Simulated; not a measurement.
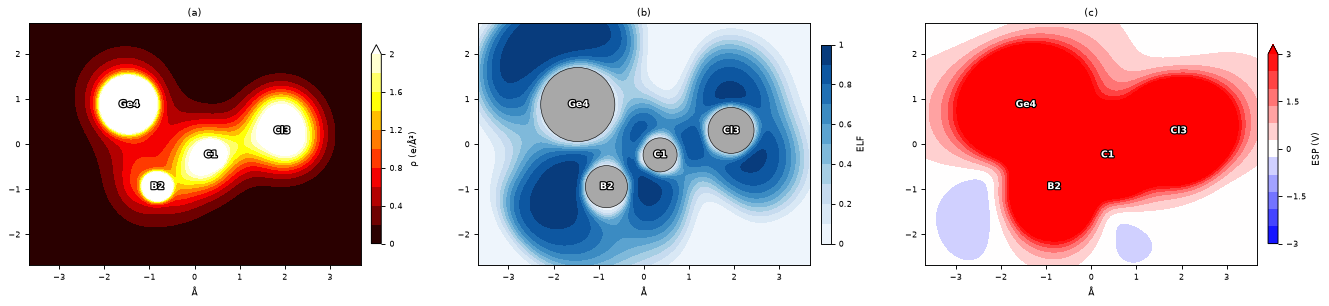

The picture shows: CBClGe. (a) electron density; (b) electron localisation function; (c) molecular electrostatic potential on the molecular plane. Grey discs cover the atomic cores in the ELF map.

Geometry: PBE0-D3(BJ)/def2-SVP.

All numbers below come from isolated molecule in a Gaussian basis; Kohn-Sham density functional theory, functional PBE0.

### Describe what can be read from this map.

Atoms in the plane: C, B, Cl and Ge.
C–B (1.38 Å): ρ is about 1.7 e/Å³ halfway; the ELF peaks at about 0.85 between the atoms (localised, covalent bonding).
C–Cl (1.66 Å): ρ is about 1.6 e/Å³ halfway; the ELF peaks at about 0.90 between the atoms; a covalent bond.
Ge–B (1.93 Å): ρ at the midpoint is about 0.75 e/Å³; the ELF peaks at about 0.65 in the valence shell of B, 0.8 Å from its nucleus, and is about 0.45 at the midpoint.
C–Ge (2.14 Å): ρ is about 0.64 e/Å³ halfway; the ELF peaks at about 0.80 in the valence shell of C, 0.7 Å from its nucleus, and is about 0.55 at the midpoint.
The ELF also peaks beside B2 and Cl3, away from the bonds: lone-pair regions.
Outside the dense part of the molecule the potential is most negative (−0.7 V) near Ge4.

Timing: the run behind this (4 atoms in its input) took 19 s (wall time) on one thread of AMD EPYC (Zen 3). The command was `dft run input.yaml --threads 1 --pin off --max-ram 2610MiB --events-out events.jsonl --progress --plain --runs-dir runs`. The host was shared, so the time is rough. The program was a development build.
